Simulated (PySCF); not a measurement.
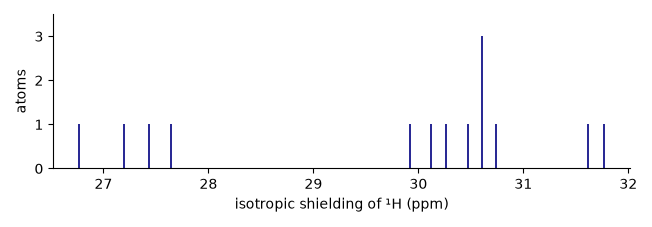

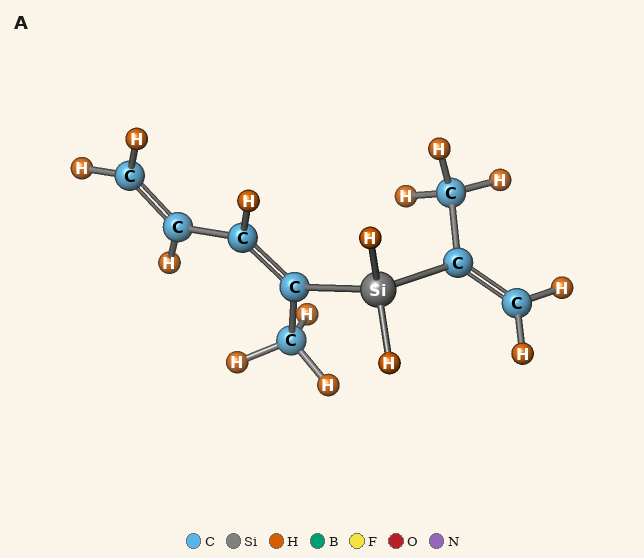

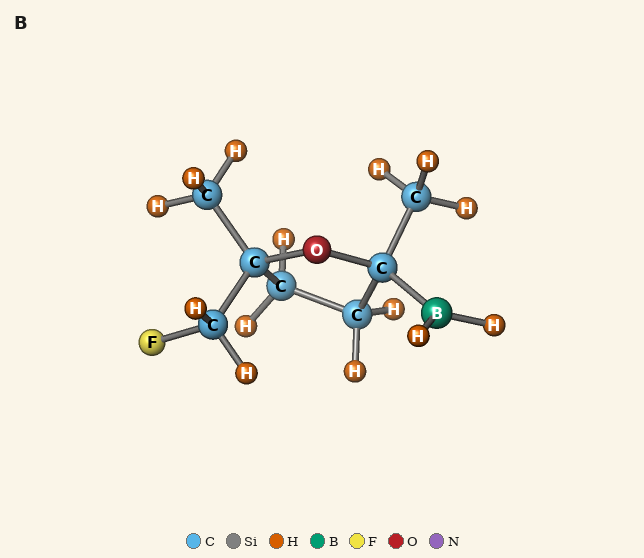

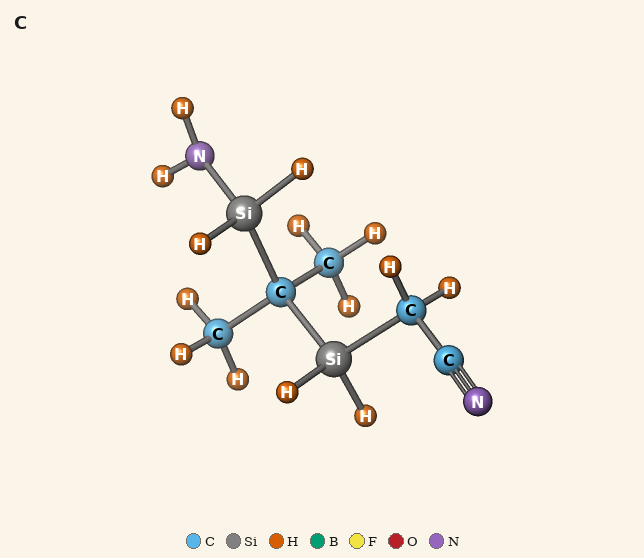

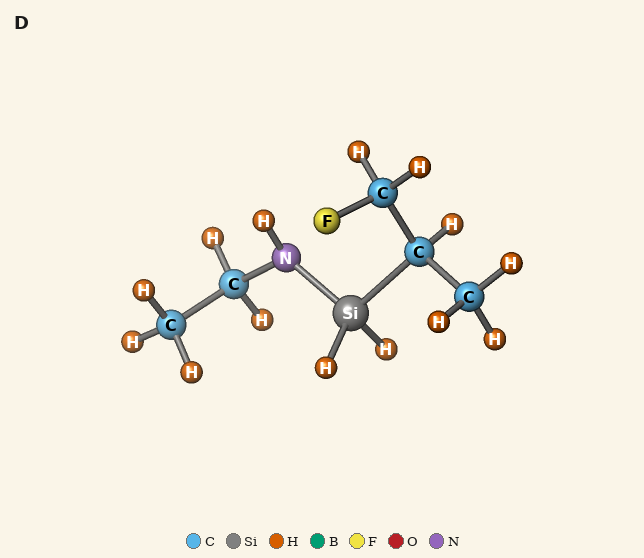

The sticks are computed shieldings of one of the molecules, for one fixed geometry (GFN2-xTB) with near-equal lines merged to their mean. Low shielding means a high chemical shift. Method: GIAO PBE0/pcSseg-1 NMR shielding, non-relativistic, gas phase (PySCF 2.14.0).

**Which molecule gives this pattern?**

C, `CC(C)([SiH2]N)[SiH2]CC#N`. Its 14 H atoms give lines at 26.77, 27.19, 27.43, 27.64, 29.92, 30.12, 30.26, 30.47, 30.60 (3 atoms), 30.74, 31.62, 31.77 ppm.

The geometry is semi-empirical. Around B, Si such bond lengths and angles can be off by a tenth of an ångström or more and by several degrees, and values that hang on the shape move with them.

Time and hardware: 4 timed runs behind this (PBE0/pcSseg-1 NMR shielding; inputs of 22 to 24 atoms) took 71 s to 2 min of wall time each, on one thread of Arm Neoverse N1. The hosts were shared with other jobs.
